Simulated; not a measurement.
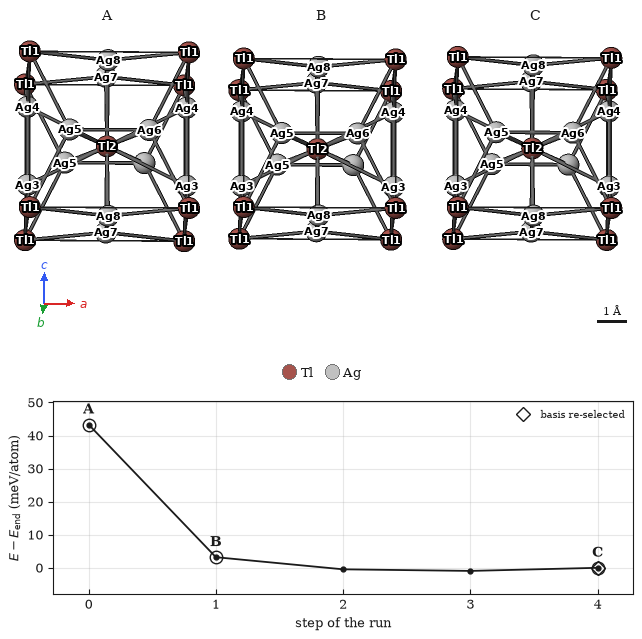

Frames of a relaxation of solid TlAg3 (built on the A15_223 type) (coarse preliminary run), marked on the history of the run. A ball-and-stick model of the cell of the calculation, seen from a free direction.

Case: A15 type (Pm-3n, No. 223).

Theory: DFT PBE, scalar-relativistic, plane waves, PAW. (plane-wave cutoff 420 eV; k-point mesh 4 × 4 × 4; occupations gaussian; smearing width 0.1 eV; no spin polarisation; cell and atoms relaxed; force threshold 0.04 eV/Å; at most 70 steps)

### What happens along the run?

After 3 accepted moves (4 points after the start) the energy has fallen by 43.3 meV per atom. All forces vanish by symmetry, so only the cell relaxes. Pressure: −5.19 GPa at the start and −0.03 GPa at the end. At 1 point the geometry stayed and the basis and grid were re-selected for the new cell (energy shift of 0.9 meV per atom at most each time). The atoms keep their places relative to the cell (all moves are under 0.005 Å). Cell: a = b = c 5.666 → 5.464 Å (−3.6 %). Volume −10.3 %. Among the contacts that change: Tl1–Ag3 3.167 → 3.055 Å, Ag3–Ag4 2.833 → 2.732 Å. The space group stays Pm-3n (No. 223). Cost: 25 s on 1 thread of Intel(R) Xeon(R) 6975P-C (Granite Rapids), on a shared host, peak memory 0.53 GiB. From step 0 to 1: volume −13.1 %, energy −40.1 meV per atom. From step 1 to 4: volume +3.2 %, energy −3.2 meV per atom.
